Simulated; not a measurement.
Single-point calculation, with input and output: CCl2GaN

- system: CCl2GaN, SMILES N#[C][Ga]([Cl])[Cl]
- method: wB97M-V/def2-SVP, RKS

The geometry was optimised with PBE0/def2-SVP.

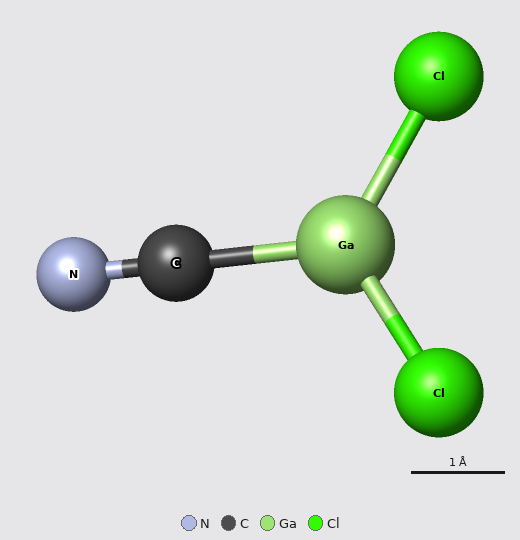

The structure as given in the input (ball-and-stick view, seen at a tilt). Sticks mark near contacts.

### The input
```yaml
crystal:
  periodic: [false, false, false]
  atoms:
    - {symbol: "N", position_ang: [0.913834, -1.324209, 1.923097]}
    - {symbol: C, position_ang: [0.494773, -0.716905, 1.027879]}
    - {symbol: Ga, position_ang: [-0.198424, 0.287243, -0.453606]}
    - {symbol: Cl, position_ang: [-1.742488, -0.525888, -1.651353]}
    - {symbol: Cl, position_ang: [0.582206, 2.206159, -0.887517]}
basis:
  gaussian: {orbitals: def2-SVP}
hamiltonian: {xc: {name: wB97M-V}}
```

Run as:
```bash
dft run molecule.yaml --threads 1 --pin off --max-ram 3480MiB --events-out events.jsonl --progress --plain --runs-dir runs
```

### Output
```
Functional definition: wB97M-V
  name "wB97M-V"
  parameter omega = 0.3/bohr
  parameter cx = 0.15
  parameter cx01 = 1.007
  parameter cx10 = 0.259
  parameter css00 = 0.443
  parameter css04 = -1.437
  parameter css10 = -4.535
  parameter css20 = -3.390
  parameter css43 = 4.278
  parameter cos00 = 1.000
  parameter cos10 = 1.358
  parameter cos20 = 2.924
  parameter cos21 = -8.812
  parameter cos60 = -1.390
  parameter cos61 = 9.142
  parameter b = 6.0
  parameter c = 0.01
  gx(w, u) = 1 - cx + cx01*u + cx10*w
  gss(w, u) = css00 + css04*u^4 + css10*w + css20*w^2 + css43*w^4*u^3
  gos(w, u) = cos00 + cos10*w + (cos20 + cos21*u)*w^2 + (cos60 + cos61*u)*w^6
  exchange = spin_sum(e_x_unif_sr(omega)*gx(b97_w, b97_u_x)) + cx*exact_x_sr(omega) + exact_x_lr(omega)
  correlation = spin_sum(e_c_pw_mod_same_spin*gss(b97_w, b97_u_same))
      + integral(e_c_pw_mod_opposite_spin*gos(b97_w_opposite, b97_u_opposite)) + vv10(b, c)
923 factors; integrals over basis functions are off by at most 4.9e-4 eV
202 factors; integrals over basis functions are off by at most 6.7e-6 eV
mean field evaluation 1: about -79927.9540 eV, gradient 4.2e1 eV
mean field evaluation 2: about -79925.9650 eV, gradient 5.6e1 eV
mean field evaluation 4: about -79931.8879 eV, gradient 2.8e0 eV
mean field evaluation 8: about -79931.9510 eV, gradient 8.9e-2 eV
mean field evaluation 16: about -79931.9510 eV, gradient 3.6e-5 eV
mean field -79931.95098658 eV, -2937.4450189346 hartree, gradient 3.6e-5 eV, S^2 0.000000; 0 other end points of the search recorded, 0 dependent functions left out
reference -79931.95102468 eV, -2937.4450203348 hartree; 39, 39 occupied and 57, 57 virtual orbitals, 923 factors
Total energy: -79931.95102468 eV, -2937.4450203348 hartree
```

### Results in brief

```csv
quantity,value
outcome,converged
total energy,−2937.445020 hartree
basis functions,96
SCF solution under orbital rotations,stable
hardware,"1 thread of Arm Neoverse V2, 112 GiB of memory available, shared host"
wall time,14 s
peak memory,0.29 GiB
```
